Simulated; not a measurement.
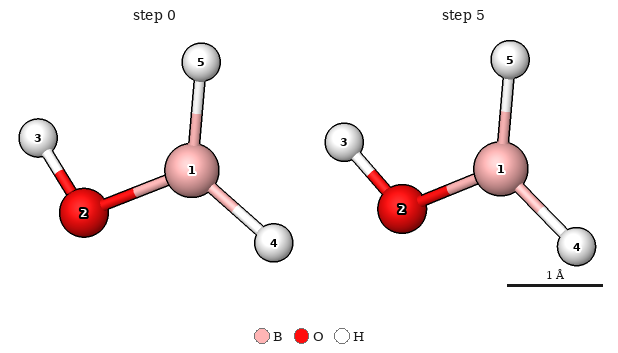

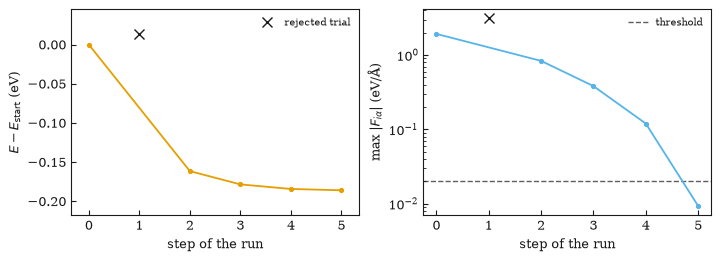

First and last geometry of a relaxation of BH3O, with the history of the run. A ball-and-stick model, seen from a free direction.

The run prepares the start of a later molecular dynamics calculation, from a guessed geometry.

These are results of RKS PBE0-D4/def2-mTZVP, not measurements.

The input:
```yaml
crystal:
  periodic: [false, false, false]
  atoms:
    - { symbol: B, position_ang: [0.0, 0.0, 0.0] }
    - { symbol: O, position_ang: [0.0, 0.0, 1.41] }
    - { symbol: H, position_ang: [-0.9095, -0.2814, 1.7471] }
    - { symbol: H, position_ang: [1.0305, 0.0, -0.595] }
    - { symbol: H, position_ang: [-1.0305, 0.0, -0.595] }
basis:
  gaussian: { orbitals: def2-mTZVP }
hamiltonian:
  xc: pbe0
  dispersion: d4
relax:
  f_tol: 0.02
  max_steps: 40
```

Run as
```bash
dft run input.yaml --threads 1 --pin off --max-ram 2048MiB --backend cpu --events-out ev --progress --plain --runs-dir out
```

Question: What do the curves and the structures tell?

Answer: It converged. Over 4 accepted moves (5 points after the start) the energy falls by 0.186 eV. Largest force component: 1.9 eV/Å at the start, 0.0093 eV/Å at the end. The line search rejected the trial step at point 1 of the run, counted from 0. O2 moves most after the best rigid fit: 0.13 Å. By element the largest moves are O 0.13 Å, H 0.11 Å, B 0.03 Å. Among the contacts that change: B1–O2 1.410 → 1.349 Å, O2–H3 1.010 → 0.964 Å, B1–H5 1.190 → 1.200 Å, B1–H4 1.190 → 1.194 Å. Among the angles between lasting bonds that change: B1–O2–H3 109.5° → 113.2°, O2–B1–H4 120.0° → 116.8°, H4–B1–H5 120.0° → 122.7°. Cost: 4.8 s on 1 thread of Arm Neoverse V2, with other jobs on the host, peak memory 0.1 GiB.
